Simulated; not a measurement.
# RbVCl3: magnetic states, part 3 of 4

Aim, for RbVCl3: find which magnetic order is lowest.

DFT PBE, scalar-relativistic, plane waves, PAW for the base; runs at other levels say so in their headings and inputs. Earlier steps stand in the parts before. Steps at another level of theory say so in their titles or inputs.

### Step 6. Magnetic start with r2SCAN: ferromagnetic

Contents of input.yaml:

```yaml
crystal:
  lattice:
    - [5.0251470771, 0.0, 0.0]
    - [0.0, 5.0251470771, 0.0]
    - [0.0, 0.0, 5.0251470771]
  atoms:
    - { symbol: Rb, position: [0.0, 0.0, 0.0] }
    - { symbol: V, position: [0.5, 0.5, 0.5], spin: 3.0 }
    - { symbol: Cl, position: [0.5, 0.5, 0.0] }
    - { symbol: Cl, position: [0.5, 0.0, 0.5] }
    - { symbol: Cl, position: [0.0, 0.5, 0.5] }
basis:
  ecutwfc: 500
kpoints:
  mp_grid: { grid: [8, 8, 8] }
hamiltonian:
  xc: r2scan
scf:
  occupations: { method: gaussian, width: 0.02 }
output:
  forces: true
  stress: true
  eigenvalues: true
  populations: true
  write_density: true
  write_potential: true
  elf: true
  volumetric_format: npy
magnetization:
  spin_polarized: true
```

Run with:

```bash
$ dft run input.yaml --threads 1 --pin off --max-ram 2560MiB --backend cpu --events-out ev --progress --plain --runs-dir out
```

Log:

```text
Warning: RAYON_NUM_THREADS=1 ignored (pool sized by the plan → 1); use --threads N
Engine: dft, aarch64-unknown-linux-gnu
Pseudopotentials: kind: paw
Pseudopotential: Rb, paw, valence charge 9, recommended cutoff 500 eV (meta_gga), Rb.paw
Pseudopotential: V, paw, valence charge 13, recommended cutoff 500 eV (meta_gga), V.paw
Pseudopotential: Cl, paw, valence charge 7, recommended cutoff 500 eV (meta_gga), Cl.paw
Functional definition: r2SCAN
  parameter k0 = 0.174
  parameter k1 = 0.065
  parameter a1 = 4.9479
  exchange = r2scan_x(k0 = k0, k1 = k1, a1 = a1)
  correlation = r2scan_c
Crystal: 5 atoms, lattice volume = 126.896 Å³
Basis set: ecut = 500 eV, 3191 PW (Γ), exchange–correlation on 160×160×160 points (64 copies of the dense FFT grid, shifted against one another)
Bands: 28, of which v1, the nominal top of the filled ones, is band 22 counted from 1 (21 counted from 0)
Symmetry: 48 space group operations
Space group: Pm-3m (ITA 221), of the structure as read, at distance tolerance 5.0e-5 Å
Magnetic group: BNS 221.92 (UNI 1594), of the structure as read, at distance tolerance 5.0e-5 Å
k-points: 35 of 512
Non-local potential: Rb, projectors of the file, l = 0: 3, l = 1: 2, l = 2: 2
Non-local potential: V, projectors of the file, l = 0: 3, l = 1: 2, l = 2: 3, l = 3: 1
Non-local potential: Cl, projectors of the file, l = 0: 2, l = 1: 2, l = 2: 2
PAW form: soft (Blöchl's): semilocal exchange-correlation on the pseudo side does not see the compensation charge
PAW frozen core: Rb, regenerated for the run's functional (the file was generated under x = pbe(κ = 0.804, μ = 0.2195149727645171), c = pbe(β = 0.06672455060314922))
PAW frozen core: V, regenerated for the run's functional (the file was generated under x = pbe(κ = 0.804, μ = 0.2195149727645171), c = pbe(β = 0.06672455060314922))
PAW frozen core: Cl, regenerated for the run's functional (the file was generated under x = pbe(κ = 0.804, μ = 0.2195149727645171), c = pbe(β = 0.06672455060314922))
PAW one-centre angular grid: Rb, 302 points (default); XC on 160 Gauss nodes
PAW one-centre angular grid: V, 590 points (default); XC on 160 Gauss nodes
PAW one-centre angular grid: Cl, 302 points (default); XC on 160 Gauss nodes
Initial density: superposition of atomic densities (chi_scale 0.1, normalization cell, long waves kept (reshape's long-wave potential 0.00 eV rms))
Starting moments: Σ|m| = 3 μB on 1 of 5 sites
Initial wavefunctions: pseudopotential atomic-orbital guess
Functional: x = r2scan, c = r2scan; τ floored in thin density (d = 2e-4 eV/Å³)
SCF iter   1: F=—  HF=-9455.626933 eV  |F-HF|=—  |Δ(HF+E_count)|=         —  Δρ=4.99e-2 (↑4.99e-2 ↓2.62e-2)  dr2=8.45e0  dr2_τ=6.50e-2  dr2_m=3.04e-1  M=3.000 μB ∫|m|=3.236 μB  β_m=1.00  ethr=3.10e-3  ⟨swp⟩=8.0  Hψ=9238  notcnv=0
Mixer restart at iter 1: flushing history
preconditioner: auto → Kerker (q_TF=auto, 2.278 Å⁻¹)  [metal: Δε(μ)=0.017 eV  Ē_g=10.891 eV  σ=0.020 eV  W_gap=0.44  n_scr=26 (ndim 8)  ℏωp=18.9 eV  f_vac=0.000  D(μ)=4.25/eV (n_scr^D=26)]
spin=Collinear: Kerker preconditioning applied to the charge; magnetization (m = ρ↑ − ρ↓) channel mixes plain (no charge-response kernel on spin).
SCF iter   2: F=—  HF=-9455.652283 eV  |F-HF|=—  |Δ(HF+E_count)|=   2.53e-2  Δρ=2.41e-2 (↑2.16e-2 ↓2.41e-2)  dr2=3.21e0  dr2_τ=1.53e-2  dr2_m=4.80e-2  M=3.000 μB ∫|m|=3.163 μB  β_m=1.00  ethr=3.10e-3  ⟨swp⟩=3.0  Hψ=4634  notcnv=0  defer=128  κ⁻¹=1.0e0(r=1)
preconditioner: auto → Resta (q_TF=auto, 2.278 Å⁻¹)  ε∞=3.8  [insulator: Δε(μ)=0.534 eV  Ē_g=11.340 eV  σ=0.020 eV  W_gap=1.00  n_scr=26 (ndim 8)  ℏωp=18.9 eV  f_vac=0.001  D(μ)=0.00/eV (n_scr^D=0)  ε∞_Penn≈3.8]
spin=Collinear: Resta preconditioning applied to the charge; magnetization (m = ρ↑ − ρ↓) channel mixes plain (no charge-response kernel on spin).
SCF iter   3: F=—  HF=-9455.233747 eV  |F-HF|=—  |Δ(HF+E_count)|=   4.19e-1  Δρ=1.08e-2 (↑7.42e-3 ↓1.08e-2)  dr2=4.64e-1  dr2_τ=4.61e-3  dr2_m=1.63e-2  M=3.000 μB ∫|m|=3.077 μB  β_m=1.00  ethr=3.10e-3  ⟨swp⟩=3.0  Hψ=4138  notcnv=0  defer=138  κ⁻¹=8.4e-2(r=2)
SCF iter   4: F=—  HF=-9455.233749 eV  |F-HF|=—  |Δ(HF+E_count)|=   2.05e-6  Δρ=5.92e-3 (↑4.90e-3 ↓5.92e-3)  dr2=1.55e-1  dr2_τ=1.87e-3  dr2_m=7.99e-4  M=3.000 μB ∫|m|=3.066 μB  β_m=1.00  ethr=1.08e-3  ⟨swp⟩=2.9  Hψ=4294  notcnv=0  defer=140  κ⁻¹=1.6e-2(r=3)
SCF iter   5: F=—  HF=-9455.229980 eV  |F-HF|=—  |Δ(HF+E_count)|=         —  Δρ=2.68e-3 (↑2.68e-3 ↓2.45e-3)  dr2=3.97e-2  dr2_τ=2.78e-4  dr2_m=5.45e-4  M=3.000 μB ∫|m|=3.069 μB  β_m=1.00  ethr=3.60e-4  ⟨swp⟩=2.4  Hψ=3459  notcnv=0  defer=140
Mixer restart at iter 5: flushing history
SCF iter   6: F=—  HF=-9455.233433 eV  |F-HF|=—  |Δ(HF+E_count)|=   3.45e-3  Δρ=1.92e-3 (↑1.92e-3 ↓1.92e-3)  dr2=2.50e-2  dr2_τ=1.53e-4  dr2_m=1.49e-5  M=3.000 μB ∫|m|=3.067 μB  β_m=1.00  ethr=9.23e-5  ⟨swp⟩=2.0  Hψ=2293  notcnv=0  defer=140  κ⁻¹=1.0e0(r=1)
SCF iter   7: F=—  HF=-9455.236215 eV  |F-HF|=—  |Δ(HF+E_count)|=   2.78e-3  Δρ=5.68e-4 (↑5.40e-4 ↓5.68e-4)  dr2=1.68e-3  dr2_τ=1.86e-5  dr2_m=5.33e-5  M=3.000 μB ∫|m|=3.062 μB  β_m=1.00  ethr=5.82e-5  ⟨swp⟩=2.5  Hψ=3357  notcnv=0  defer=140  κ⁻¹=1.5e-2(r=2)
SCF iter   8: F=—  HF=-9455.236505 eV  |F-HF|=—  |Δ(HF+E_count)|=   2.90e-4  Δρ=3.52e-4 (↑3.44e-4 ↓3.52e-4)  dr2=4.47e-4  dr2_τ=9.13e-6  dr2_m=9.82e-7  M=3.000 μB ∫|m|=3.064 μB  β_m=1.00  ethr=3.90e-6  ⟨swp⟩=2.5  Hψ=3332  notcnv=0  defer=140  κ⁻¹=2.5e-3(r=3)
SCF iter   9: F=—  HF=-9455.237090 eV  |F-HF|=—  |Δ(HF+E_count)|=   5.85e-4  Δρ=9.29e-5 (↑8.30e-5 ↓9.29e-5)  dr2=1.94e-5  dr2_τ=7.68e-7  dr2_m=1.80e-6  M=3.000 μB ∫|m|=3.066 μB  β_m=1.00  ethr=1.04e-6  ⟨swp⟩=2.1  Hψ=3765  notcnv=0  defer=140  κ⁻¹=2.4e-4(r=4)
SCF iter  10: F=—  HF=-9455.237123 eV  |F-HF|=—  |Δ(HF+E_count)|=   3.32e-5  Δρ=5.75e-5 (↑5.63e-5 ↓5.75e-5)  dr2=1.10e-5  dr2_τ=2.46e-7  dr2_m=1.55e-7  M=3.000 μB ∫|m|=3.065 μB  β_m=1.00  ethr=4.50e-8  ⟨swp⟩=2.4  Hψ=3289  notcnv=0  defer=140  κ⁻¹=1.0e-4(r=5)
SCF iter  11: F=—  HF=-9455.237130 eV  |F-HF|=—  |Δ(HF+E_count)|=   7.23e-6  Δρ=2.86e-5 (↑2.61e-5 ↓2.86e-5)  dr2=3.32e-6  dr2_τ=5.17e-8  dr2_m=2.62e-8  M=3.000 μB ∫|m|=3.065 μB  β_m=1.00  ethr=2.56e-8  ⟨swp⟩=2.9  Hψ=3282  notcnv=0  defer=140  κ⁻¹=3.9e-5(r=6)
SCF iter  12: F=—  HF=-9455.237132 eV  |F-HF|=—  |Δ(HF+E_count)|=   1.46e-6  Δρ=6.94e-6 (↑6.94e-6 ↓5.93e-6)  dr2=1.10e-7  dr2_τ=4.63e-9  dr2_m=7.10e-9  M=3.000 μB ∫|m|=3.065 μB  β_m=1.00  ethr=7.72e-9  ⟨swp⟩=2.2  Hψ=3254  notcnv=0  defer=140  κ⁻¹=2.7e-6(r=7)
SCF iter  13: F=—  HF=-9455.237132 eV  |F-HF|=—  |Δ(HF+E_count)|=   2.27e-7  Δρ=5.23e-6 (↑5.23e-6 ↓4.63e-6)  dr2=7.75e-8  dr2_τ=2.01e-9  dr2_m=1.01e-9  M=3.000 μB ∫|m|=3.065 μB  β_m=1.00  ethr=2.55e-10  ⟨swp⟩=2.3  Hψ=2941  notcnv=0  defer=140  κ⁻¹=2.9e-7(r=8)
SCF iter  14: F=—  HF=-9455.237132 eV  |F-HF|=—  |Δ(HF+E_count)|=   2.02e-7  Δρ=1.35e-6 (↑1.23e-6 ↓1.35e-6)  dr2=5.22e-9  dr2_τ=1.18e-10  dr2_m=4.87e-10  M=3.000 μB ∫|m|=3.065 μB  β_m=1.00  ethr=1.80e-10  ⟨swp⟩=2.0  Hψ=3019  notcnv=0  defer=140  κ⁻¹=7.5e-8(r=8)
SCF iter  15: F=-9455.237132 eV  HF=-9455.237132 eV  |F-HF|=1.20e-9  |Δ(HF+E_count)|=   6.76e-9  Δρ=5.61e-7 (↑5.29e-7 ↓5.61e-7)  dr2=9.28e-10  dr2_τ=2.65e-11  dr2_m=3.62e-11  M=3.000 μB ∫|m|=3.065 μB  ethr=1.21e-11  ⟨swp⟩=13.8  Hψ=14057  notcnv=0
SCF 1 converged in 15 iterations: F = -9455.237132 eV  dr2 = 9.28e-10
this state was not tested for a lower state beside it, because the mixer in use, unlike msr1, does not test its closes by its own steps (another_mixer; see scf.mixing.algorithm and scf.lower_state_search)
SCF converged after 15 iterations
Magnetization: 3.0000 μB (23.0000 up, 20.0000 down)
Absolute magnetization: 3.0597 μB (∫|ρ↑−ρ↓|, with the PAW one-centre terms)
Spin contamination: 0.0061 ħ² per cell (⟨S²⟩ above its minimum at these occupations)
Per-site moments (μB) at R_I (Å): [(0.0014581697392260715, 1.465742674554332), (2.506531638340487, 1.036436584651875), (0.01642427642660293, 1.036436584651875), (0.016424276426603192, 1.036436584651875), (0.01642427642660306, 1.036436584651875)]
Free energy (F): -9455.237132 eV
Harris-Foulkes:  -9455.237132 eV  (|F-HF|=1.20e-9)
Internal energy: -9455.237132 eV  (E = F + TS)
E sigma→0 (E₀):  -9455.237132 eV
Fermi energy:    6.228934 eV
--- Per-component energies (eV) ---
  E_band       = -420.429259
  E_kinetic    = 1010.517846
  E_local      = -2964.359976  (includes V_loc(G=0)·N_el)
  E_nonlocal   = 219.864103
  E_hartree    = 1122.974369
  E_xc         = -562.930108
  E_vxc        = -737.589250  (∫ρ·V_xc dr)
  E_paw        = -5761.844526  (= ΣΔE_a)
  E_vpaw       = -236.362829  (= ΣTr[D̂ρ^β])
  E_aug_tail   = 0.000313  (compensation charges beyond the density's cutoff)
  E_vtau       = 41.552050  (kinetic-family band-sum trace: ∫τ·v_τ [+ j·A + Jᵃ·Aᵃ] dr)
  E_ewald      = -2518.637225
  E_core_change = -0.821929  (= ΣΔE_core)
  E_smearing   = -0.000000  (= −TS)
  E_closure    = -0.000000  (closes the sum)
  Σ components = -9455.237132   (vs F -9455.237132, Δ=0.00e0)
--- Forces (eV/Å), atoms counted from 1 ---
  atom   1  Rb    -0.00000000     0.00000000    -0.00000000
  atom   2  V      0.00000000    -0.00000000    -0.00000000
  atom   3  Cl     0.00000000    -0.00000000    -0.00000000
  atom   4  Cl     0.00000000    -0.00000000     0.00000000
  atom   5  Cl     0.00000000    -0.00000000     0.00000000
  max |Σ_I F_I| component: 1.15e-28 eV/Å
--- Stress (GPa, compression-positive) ---
       -0.655036       0.000000       0.000000
       -0.000000      -0.655036       0.000000
        0.000000       0.000000      -0.655036
  P = ⅓ Tr σ = -0.6550 GPa (-6.550 kbar)
--- Band table (eV; the first three rows and the last of 70) ---
  k-point 0 ↑: bands = ["-61.5954", "-34.4558", "-34.4558", "-34.4558", "-22.0558", "-11.2942", "-10.5610", "-10.5610", "-5.6118", "-5.6118", "-5.6118", "0.2523", "0.2523", "0.2523", "2.0943", "2.0943", "2.0943", "2.4718", "2.4718", "2.4718", "4.4833", "4.4833", "4.4833", "6.9588", "6.9588", "8.9381", "9.6375", "10.3556"]
  k-point 1 ↑: bands = ["-61.5954", "-34.4560", "-34.4558", "-34.4558", "-22.0555", "-11.2703", "-10.5786", "-10.5598", "-5.6090", "-5.6090", "-5.6035", "0.2118", "0.2742", "0.2742", "2.0200", "2.0200", "2.0592", "2.2701", "2.4148", "2.4148", "4.4862", "4.6125", "4.6125", "6.9596", "7.1227", "9.2037", "9.8265", "10.4962"]
  k-point 2 ↑: bands = ["-61.5954", "-34.4565", "-34.4558", "-34.4558", "-22.0547", "-11.2069", "-10.6264", "-10.5570", "-5.6021", "-5.6021", "-5.5838", "0.1221", "0.3343", "0.3343", "1.8153", "1.8153", "1.8443", "1.9771", "2.3320", "2.3320", "4.4931", "4.8895", "4.8895", "6.9614", "7.3897", "9.9612", "10.3882", "10.8982"]
  k-point 34 ↓: bands = ["-58.4973", "-31.2706", "-31.2706", "-31.2706", "-22.0496", "-10.6660", "-10.6660", "-10.6660", "-5.6742", "-5.6742", "-5.6742", "-1.0799", "0.8230", "0.8230", "0.8230", "0.8961", "0.8961", "2.9007", "2.9007", "2.9007", "9.6891", "9.6891", "9.6891", "10.4166", "10.4166", "10.8114", "11.0515", "11.0515"]
--- Löwdin populations: 5 sites ---
  site symbol       q [e]    m [muB]
     0     Rb      8.2393     0.0066
     1      V     12.0130     2.9279
     2     Cl      7.5371     0.0126
     3     Cl      7.5371     0.0126
     4     Cl      7.5371     0.0126
  spilling = 0.003170 (of n_electrons = 43.000000)
```

Run time: 70 s. Hardware: 1 thread of Arm Neoverse V1, shared host; peak memory 0.82 GiB.

By site:

| atom | moment in the atom's sphere (μB) | Löwdin electrons |
| --- | --- | --- |
| Rb1 | 0.00 | 8.24 |
| V2 | 2.51 | 12.01 |
| Cl3 | 0.02 | 7.54 |
| Cl4 | 0.02 | 7.54 |
| Cl5 | 0.02 | 7.54 |

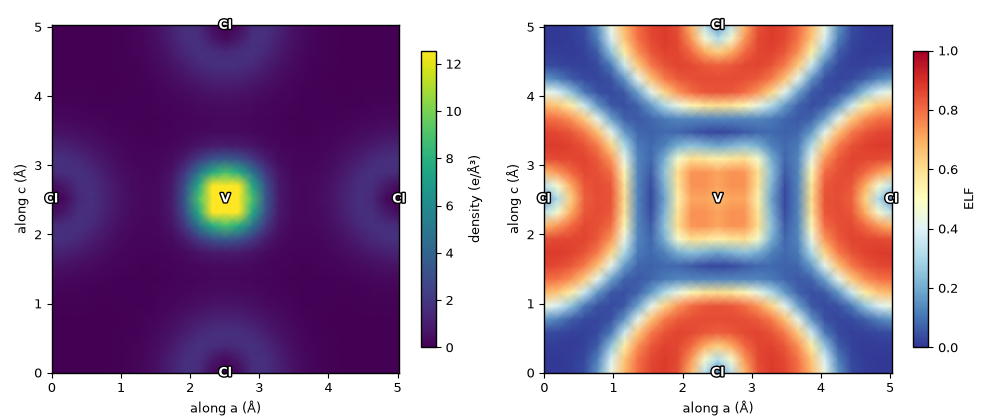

Density (left) and ELF (right) in a lattice plane of the grid's cell (edges 5.03 and 5.03 Å, at 0.500 of the third edge), which holds V and Cl. Only atoms in the plane are labelled; the density scale stops at 12.56 e/Å³. Both are smooth fields of the valence electrons: close to the nuclei they are not physical.

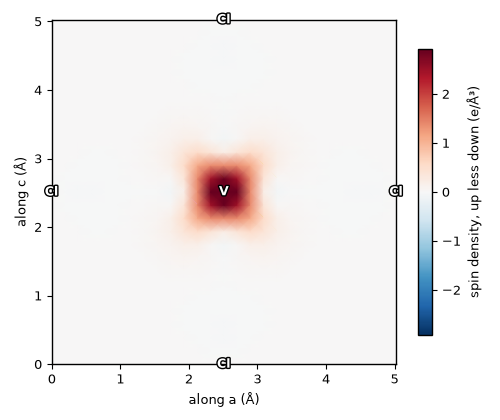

Spin density in a lattice plane of the grid's cell (edges 5.03 and 5.03 Å, at 0.500 of the third edge), which holds V and Cl.

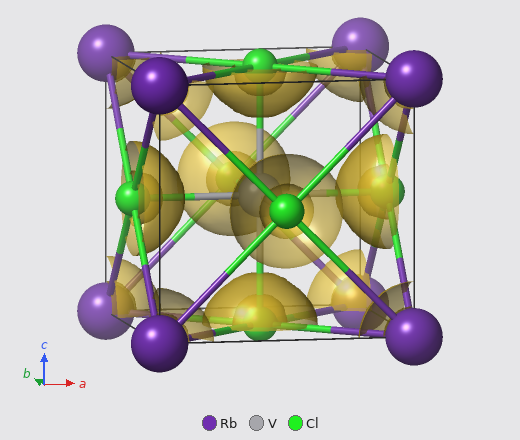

Surface of ELF = 0.82, drawn in one cell.

Outside the cores ELF peaks at 0.88 in the shell around Cl, 0.8 Å from Cl.

Read-out: -1891.0474 eV/atom at zero smearing, pressure -0.66 GPa and a gap of 1.46 eV on the mesh. Site moments in spheres: V +2.51 μB; cell moment 3.00 μB. The log warns that the state wasn't tested for a lower one.

[end of part 3 of 4]
